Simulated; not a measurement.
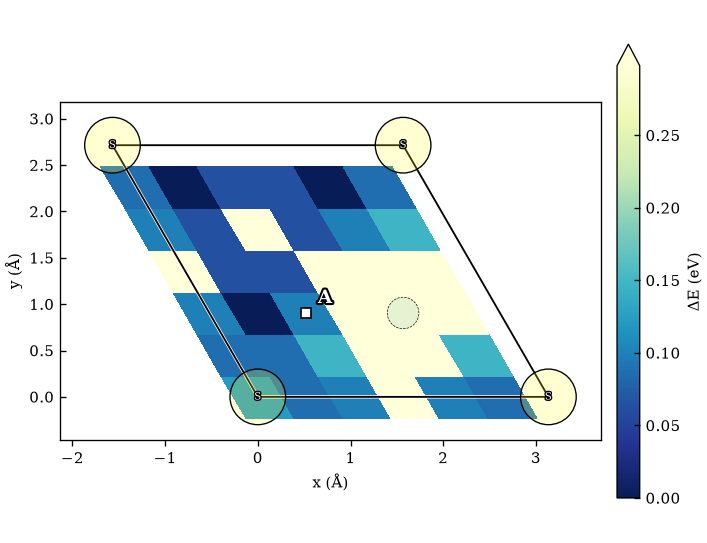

F on a two-dimensional sheet of MoS₂ of the 1T type (3 atoms of substrate and one adsorbate in a 1 × 1 cell). F is moved over the surface cell; relaxed at each place: the height of the adsorbate's atoms and the top layer of the substrate; the origin of the map has the adsorbate above S2. Places are given modulo a cell vector. The map is drawn in real space over the plane of the surface. The scan uses a 6 × 6 grid; 10 points were computed and 26 follow by symmetry. All energies are given in eV relative to the lowest grid point. The magnetic moment jumps between some neighbouring points. With one adsorbate in each 1 × 1 cell, its nearest image is 3.1 Å away, so neighbouring adsorbates interact. These are results of DFT PBE+D3(BJ), scalar-relativistic, plane waves, PAW, not measurements. Settings: cutoff 420 eV, k-mesh 9×9×1, gaussian smearing 0.1 eV, spin-polarised.

In the figure: one coloured cell a grid point, labelled circles for the atoms of the top layer and small ones for the second layer, the outline of one cell of the plane, one colour for all values above the top of the scale, the point A.

**Is A at rest? If not, where is it pushed?**

A, at (2/6, 2/6) of the cell vectors, is not a stationary point. The computed force is 0.41 eV/Å in the plane, pointing left in the picture (components −0.40 and −0.06 eV/Å).

PAW datasets: the set soft_1.

Run time: the run behind this (4 atoms in its input) took 29 min of wall time on one thread of Intel Xeon Platinum 8259CL (Skylake/Cascade Lake). The command was `dft run input.yaml --threads 1 --pin off --max-ram 3072MiB --backend cpu --events-out ev --progress --plain --runs-dir out`. The host was shared, and the program was a development build.
